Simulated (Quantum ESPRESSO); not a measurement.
**Aluminum (Fm-3m): phonons and their coupling to the electrons**

Wanted: the coupling constant λ of Aluminum (Fm-3m) at ambient pressure.

Method: DFT PBE, scalar-relativistic, plane waves, PseudoDojo norm-conserving pseudopotentials, in Quantum ESPRESSO 7.5.

## 1. Set-up

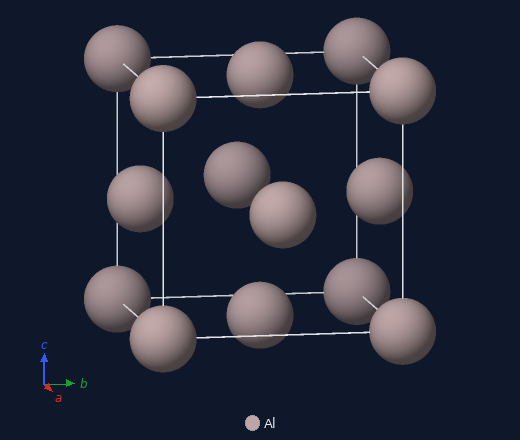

Start, viewed slightly off an axis; aluminium light grey. This picture shows the conventional cell, with its axes. Some periodic images of atoms are drawn too.

Coordinates:

```cif
data_structure
_symmetry_space_group_name_H-M 'P 1'
_symmetry_Int_Tables_number 1
_cell_length_a 2.8635
_cell_length_b 2.8635
_cell_length_c 2.8635
_cell_angle_alpha 60.000
_cell_angle_beta 60.000
_cell_angle_gamma 60.000
_cell_volume 16.60
loop_
_atom_site_label
_atom_site_type_symbol
_atom_site_fract_x
_atom_site_fract_y
_atom_site_fract_z
_atom_site_occupancy
Al1 Al 0.00000 0.00000 0.00000 1
```

## 2. A probe with smearing

A cheap run with smearing and empty bands tells whether the crystal has a gap, which decides between fixed occupations and smearing later on.

Contents of probe.in:

```
&control
   calculation = 'scf'
   prefix = 'x'
   outdir = './tmp'
   pseudo_dir = './pseudo'
   tprnfor = .true.
   tstress = .true.
   verbosity = 'high'
/
&system
   ibrav = 0
   nat = 1
   ntyp = 1
   ecutwfc = 40.0
   occupations = 'smearing'
   smearing = 'gaussian'
   degauss = 0.01
/
&electrons
   conv_thr = 1.0d-07
   mixing_beta = 0.7
   electron_maxstep = 100
/
ATOMIC_SPECIES
 Al     26.9815  Al.upf
CELL_PARAMETERS angstrom
     0.000000000    2.024805000    2.024805000
     2.024805000    0.000000000    2.024805000
     2.024805000    2.024805000    0.000000000
ATOMIC_POSITIONS crystal
 Al     0.000000000   0.000000000   0.000000000
K_POINTS automatic
 8 8 8 0 0 0
```

The run is started by

```
OMP_NUM_THREADS=1 mpirun -n 4 pw.x -nk 4 -in probe.in > probe.out
```

What it wrote:

```text
[banners, grids, parts of the stress and lines that vanish by symmetry left out]
Program PWSCF v.7.5
     Message from routine setup:
     using ibrav=0 with symmetry is DISCOURAGED, use correct ibrav instead
[...]
kinetic-energy cutoff     =      40.0000  Ry
     charge density cutoff     =     160.0000  Ry
     scf convergence threshold =      1.0E-07
[...]
Exchange-correlation= PBE
                           (   1   4   3   4   0   0   0)
[...]
48 Sym. Ops., with inversion, found
[...]
(     0          1          0      )
                  (     0          0          1      )
[...]
( -0.0000000  1.0000000  0.0000000 )
                  ( -0.0000000  0.0000000  1.0000000 )
[...]
(     1          0         -1      )
                  (     0          0         -1      )
[...]
(  1.0000000 -0.0000000 -0.0000000 )
                  (  0.0000000 -1.0000000 -0.0000000 )
[...]
(    -1          1          0      )
                  (     0          1         -1      )
[...]
( -1.0000000  0.0000000 -0.0000000 )
                  ( -0.0000000  1.0000000 -0.0000000 )
[...]
number of k points=    29  Gaussian smearing, width (Ry)=  0.0100
[...]
End of self-consistent calculation
[...]
the Fermi energy is     7.8962 ev
!    total energy              =      -4.63493226 Ry
[...]
convergence has been achieved in   4 iterations
[...]
atom    1 type  1   force =     0.00000000    0.00000000    0.00000000
[...]
Total force =     0.000000     Total SCF correction =     0.000000
[...]
total   stress  (Ry/bohr**3)                   (kbar)     P=       -6.67
[...]
XML data file, charge density, pseudopotentials, collected wavefunctions

   JOB DONE.
```

Elapsed: 2 s, on 4 MPI ranks of Intel Xeon at 2.70GHz, shared host.

This step gave:

```yaml
volume_per_atom: 16.60 Å³
pressure: -0.6670 GPa
gap_on_the_k_mesh: 0 eV
```

No gap opens on this mesh, so smearing is kept; the start stands at -0.67 GPa.

## 3. Relaxation

The relaxation runs at a cutoff a fifth above that of the response, since stress converges more slowly with the basis than frequencies do. Forces and stress are brought to rest with tight thresholds.

Contents of relax.in:

```
&control
   calculation = 'vc-relax'
   prefix = 'x'
   outdir = './tmp'
   pseudo_dir = './pseudo'
   tprnfor = .true.
   tstress = .true.
   forc_conv_thr = 2.0d-05
   etot_conv_thr = 1.0d-07
   nstep = 40
/
&system
   ibrav = 0
   nat = 1
   ntyp = 1
   ecutwfc = 48
   occupations = 'smearing'
   smearing = 'mv'
   degauss = 0.02
/
&electrons
   conv_thr = 1.0d-11
   mixing_beta = 0.7
   electron_maxstep = 100
/
&ions
/
&cell
   press_conv_thr = 0.2
/
ATOMIC_SPECIES
 Al     26.9815  Al.upf
CELL_PARAMETERS angstrom
     0.000000000    2.024805000    2.024805000
     2.024805000    0.000000000    2.024805000
     2.024805000    2.024805000    0.000000000
ATOMIC_POSITIONS crystal
 Al     0.000000000   0.000000000   0.000000000
K_POINTS automatic
 16 16 16 0 0 0
```

The run is started by

```
OMP_NUM_THREADS=1 mpirun -n 4 pw.x -nk 4 -in relax.in > relax.out
```

What it wrote:

```text
[banners, grids, parts of the stress and lines that vanish by symmetry left out]
[banner, memory and clock lines left out]
Program PWSCF v.7.5

[...]
kinetic-energy cutoff     =      48.0000  Ry
     charge density cutoff     =     192.0000  Ry
     scf convergence threshold =      1.0E-11
[...]
energy convergence thresh.=      1.0E-07
     force convergence thresh. =      2.0E-05
     press convergence thresh. =      2.0E-01
     Exchange-correlation= PBE
                           (   1   4   3   4   0   0   0)
[...]
48 Sym. Ops., with inversion, found
[...]
number of k points=   145  Marzari-Vanderbilt smearing, width (Ry)=  0.0200
[...]
End of self-consistent calculation
[...]
the Fermi energy is     7.8998 ev
!    total energy              =      -4.63556031 Ry
[...]
convergence has been achieved in   6 iterations
[...]
atom    1 type  1   force =     0.00000000    0.00000000    0.00000000
     Total force =     0.000000     Total SCF correction =     0.000000
[...]
total   stress  (Ry/bohr**3)                   (kbar)     P=       -7.72
[...]
number of bfgs steps    =   0
[...]
CELL_PARAMETERS (angstrom)
[...]
ATOMIC_POSITIONS (crystal)
Al               0.0000000000        0.0000000000        0.0000000000
[...]
New effective cutoffs (rho, wfc):  191.28   48.13
[...]
End of self-consistent calculation
[...]
the Fermi energy is     7.9408 ev
!    total energy              =      -4.63557900 Ry
[...]
convergence has been achieved in   3 iterations
[...]
atom    1 type  1   force =     0.00000000    0.00000000    0.00000000
     Total force =     0.000000     Total SCF correction =     0.000000
[...]
total   stress  (Ry/bohr**3)                   (kbar)     P=       -4.74
[...]
number of bfgs steps    =   1
[...]
CELL_PARAMETERS (angstrom)
[...]
ATOMIC_POSITIONS (crystal)
Al               0.0000000000        0.0000000000        0.0000000000
[...]
New effective cutoffs (rho, wfc):  192.03   48.32
[...]
End of self-consistent calculation
[...]
the Fermi energy is     8.0026 ev
!    total energy              =      -4.63559003 Ry
[...]
convergence has been achieved in   4 iterations
[...]
atom    1 type  1   force =     0.00000000    0.00000000    0.00000000
     Total force =     0.000000     Total SCF correction =     0.000000
[...]
total   stress  (Ry/bohr**3)                   (kbar)     P=       -0.16
[...]
number of bfgs steps    =   2
[...]
CELL_PARAMETERS (angstrom)
[...]
ATOMIC_POSITIONS (crystal)
Al               0.0000000000        0.0000000000        0.0000000000
[...]
New effective cutoffs (rho, wfc):  192.06   48.32
[...]
End of self-consistent calculation
[...]
the Fermi energy is     8.0047 ev
!    total energy              =      -4.63559004 Ry
[...]
convergence has been achieved in   3 iterations
[...]
atom    1 type  1   force =     0.00000000    0.00000000    0.00000000
     Total force =     0.000000     Total SCF correction =     0.000000
[...]
total   stress  (Ry/bohr**3)                   (kbar)     P=        0.00
[...]
bfgs converged in   4 scf cycles and   3 bfgs steps
[...]
End of BFGS Geometry Optimization
     Final enthalpy           =      -4.6355900407 Ry
     File ./tmp/x.bfgs deleted, as requested
[...]
CELL_PARAMETERS (angstrom)
[...]
ATOMIC_POSITIONS (crystal)
Al               0.0000000000        0.0000000000        0.0000000000
[...]
Final scf calculation at the relaxed structure.
[...]
kinetic-energy cutoff     =      48.0000  Ry
     charge density cutoff     =     192.0000  Ry
     scf convergence threshold =      1.0E-13
[...]
press convergence thresh. =      2.0E-01
     Exchange-correlation= PBE
                           (   1   4   3   4   0   0   0)
[...]
48 Sym. Ops., with inversion, found
[...]
number of k points=   145  Marzari-Vanderbilt smearing, width (Ry)=  0.0200
[...]
c_bands:  4 eigenvalues not converged
     c_bands:  2 eigenvalues not converged
     c_bands:  3 eigenvalues not converged
     c_bands:  1 eigenvalues not converged
[...]
c_bands:  1 eigenvalues not converged
[...]
c_bands:  1 eigenvalues not converged
[...]
End of self-consistent calculation
[...]
the Fermi energy is     8.0047 ev
!    total energy              =      -4.63558952 Ry
[...]
convergence has been achieved in   8 iterations
[...]
atom    1 type  1   force =     0.00000000    0.00000000    0.00000000
     Total force =     0.000000     Total SCF correction =     0.000000
[...]
total   stress  (Ry/bohr**3)                   (kbar)     P=        0.00
[...]
XML data file, charge density, pseudopotentials, collected wavefunctions
```

It took 14 s on 4 MPI ranks.

The steps of the relaxation:

```csv
step,energy less that of the first step (eV),largest force (eV/Å),pressure (GPa),volume (Å³)
1,0.0000,0.0000,-0.77,16.60
2,-0.0003,0.0000,-0.47,16.54
3,-0.0004,0.0000,-0.02,16.44
4,-0.0004,0.0000,0.00,16.44
5,-0.0004,0.0000,0.00,16.44
```

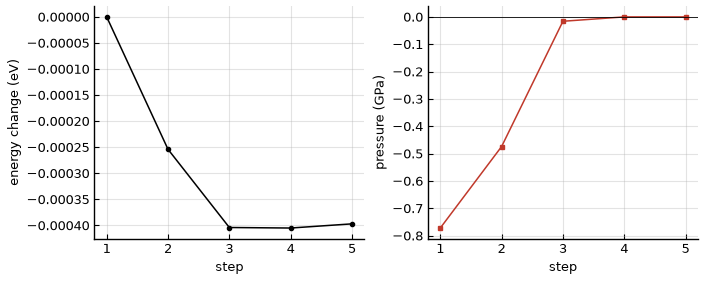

Energy and pressure along the relaxation.

```csv
"conventional cell, symmetrised",before,after,change
a (Å),4.050,4.036,-0.3 %
b (Å),4.050,4.036,-0.3 %
c (Å),4.050,4.036,-0.3 %
volume (Å³/atom),16.60,16.44,-1.0 %
```

Final coordinates:

```xyz
1
Lattice="0.0000 2.0180 2.0180 2.0180 0.0000 2.0180 2.0180 2.0180 0.0000" Properties=species:S:1:pos:R:3 pbc="T T T"
Al    0.0000    0.0000    0.0000
```

The last row of the table of steps is pw.x's closing run on a basis chosen anew for the final cell, so its energy can jump.

Read from the output:

* volume per atom: 16.44 Å³
* pressure: 0 GPa

The volume changes by -1.0 % from the cell with which this run began.

## 4. Self-consistent run for the response

Perturbation theory inherits every error of the wavefunctions, so the threshold is set near the limit of the arithmetic. Smearing stays on, as the first look found no gap above 0.3 eV.

Contents of scf.in:

```
&control
   calculation = 'scf'
   prefix = 'x'
   outdir = './tmp'
   pseudo_dir = './pseudo'
   tprnfor = .true.
   tstress = .true.
/
&system
   ibrav = 0
   nat = 1
   ntyp = 1
   ecutwfc = 40.0
   occupations = 'smearing'
   smearing = 'mv'
   degauss = 0.02
/
&electrons
   conv_thr = 1.0d-12
   mixing_beta = 0.7
   electron_maxstep = 100
/
ATOMIC_SPECIES
 Al     26.9815  Al.upf
CELL_PARAMETERS angstrom
     0.000000000    2.018023076    2.018023076
     2.018023076    0.000000000    2.018023076
     2.018023076    2.018023076    0.000000000
ATOMIC_POSITIONS crystal
 Al     0.000000000   0.000000000   0.000000000
K_POINTS automatic
 16 16 16 0 0 0
```

The run is started by

```
OMP_NUM_THREADS=1 mpirun -n 4 pw.x -nk 4 -in scf.in > scf.out
```

What it wrote:

```text
[banners, grids, parts of the stress and lines that vanish by symmetry left out]
[banner, memory and clock lines left out]
Program PWSCF v.7.5

[...]
kinetic-energy cutoff     =      40.0000  Ry
     charge density cutoff     =     160.0000  Ry
     scf convergence threshold =      1.0E-12
[...]
Exchange-correlation= PBE
                           (   1   4   3   4   0   0   0)
[...]
48 Sym. Ops., with inversion, found
[...]
number of k points=   145  Marzari-Vanderbilt smearing, width (Ry)=  0.0200
[...]
c_bands:  1 eigenvalues not converged
[...]
End of self-consistent calculation
[...]
the Fermi energy is     8.0048 ev
!    total energy              =      -4.63557854 Ry
[...]
convergence has been achieved in   6 iterations
[...]
atom    1 type  1   force =     0.00000000    0.00000000    0.00000000
     Total force =     0.000000     Total SCF correction =     0.000000
[...]
total   stress  (Ry/bohr**3)                   (kbar)     P=        0.06
[...]
XML data file, charge density, pseudopotentials, collected wavefunctions
```

Elapsed: 4.2 s, on 4 MPI ranks.

Numbers from this step:

| Property | Result |
| --- | --- |
| pressure | 0.006000 GPa |

The cell stands at 0.0060 GPa, close enough for phonons.

## 5. Levels on a dense mesh

The coupling is a sum over pairs of states at the Fermi level and needs a much denser mesh than the density does.

scf_fit.in, as its differences from scf.in of step 4:

```diff
@@ -16,5 +16,6 @@
    degauss = 0.02
+   la2F = .true.
 /
 &electrons
-   conv_thr = 1.0d-12
+   conv_thr = 1.0d-10
    mixing_beta = 0.7
@@ -31,2 +32,2 @@
 K_POINTS automatic
- 16 16 16 0 0 0
+ 48 48 48 0 0 0
```

The run is started by

```
OMP_NUM_THREADS=1 mpirun -n 4 pw.x -nk 4 -in scf_fit.in > scf_fit.out
```

What it wrote:

```text
[banners, grids, parts of the stress and lines that vanish by symmetry left out]
[banner, memory and clock lines left out]
Program PWSCF v.7.5

[...]
kinetic-energy cutoff     =      40.0000  Ry
     charge density cutoff     =     160.0000  Ry
     scf convergence threshold =      1.0E-10
[...]
Exchange-correlation= PBE
                           (   1   4   3   4   0   0   0)
[...]
48 Sym. Ops., with inversion, found
[...]
number of k points=  2769  Marzari-Vanderbilt smearing, width (Ry)=  0.0200
[...]
c_bands:  1 eigenvalues not converged
     c_bands:  1 eigenvalues not converged
     c_bands:  1 eigenvalues not converged
     c_bands:  1 eigenvalues not converged
[...]
c_bands:  1 eigenvalues not converged
     c_bands:  1 eigenvalues not converged
[...]
End of self-consistent calculation
[...]
the Fermi energy is     7.9791 ev
!    total energy              =      -4.63521032 Ry
[...]
convergence has been achieved in   5 iterations
[...]
atom    1 type  1   force =     0.00000000    0.00000000    0.00000000
     Total force =     0.000000     Total SCF correction =     0.000000
[...]
total   stress  (Ry/bohr**3)                   (kbar)     P=       -0.11
[...]
XML data file, charge density, pseudopotentials, collected wavefunctions
```

It took 44 s on 4 MPI ranks.

This step gave:

| Quantity | Value |
| --- | --- |
| pressure | -0.01100 GPa |

## 6. Ground state

The run on the dense mesh left its levels for the electron-phonon sums; ph.x needs the ground state on the coarse mesh, so pw.x runs once more in the same folder.

scf.in is that of step 4.

The run is started by

```
OMP_NUM_THREADS=1 mpirun -n 4 pw.x -nk 4 -in scf.in > scf.out
```

What it wrote:

```text
[banners, grids, parts of the stress and lines that vanish by symmetry left out]
[banner, memory and clock lines left out]
Program PWSCF v.7.5

[...]
kinetic-energy cutoff     =      40.0000  Ry
     charge density cutoff     =     160.0000  Ry
     scf convergence threshold =      1.0E-12
[...]
Exchange-correlation= PBE
                           (   1   4   3   4   0   0   0)
[...]
48 Sym. Ops., with inversion, found
[...]
number of k points=   145  Marzari-Vanderbilt smearing, width (Ry)=  0.0200
[...]
c_bands:  1 eigenvalues not converged
[...]
End of self-consistent calculation
[...]
the Fermi energy is     8.0048 ev
!    total energy              =      -4.63557854 Ry
[...]
convergence has been achieved in   6 iterations
[...]
atom    1 type  1   force =     0.00000000    0.00000000    0.00000000
     Total force =     0.000000     Total SCF correction =     0.000000
[...]
total   stress  (Ry/bohr**3)                   (kbar)     P=        0.06
[...]
XML data file, charge density, pseudopotentials, collected wavefunctions
```

Run time: 3.9 s. Hardware: 4 MPI ranks; 14 s of CPU time.

Numbers from this step:

| Quantity | Value |
| --- | --- |
| pressure | 0.006000 GPa |

(Part 1 of 3 ends here.)

[Host names and launcher messages were left out of these logs when they were recorded.]

[Logs are printed without paths, hosts, clocks, repeated set-up lines and the standing remarks that a program may print on its own settings, such as how far it seeks lower states.]

[Hosts, paths, dates, database ids (printed as entryN), source tags and the programs' standing remarks are cut or masked in the printed files.]
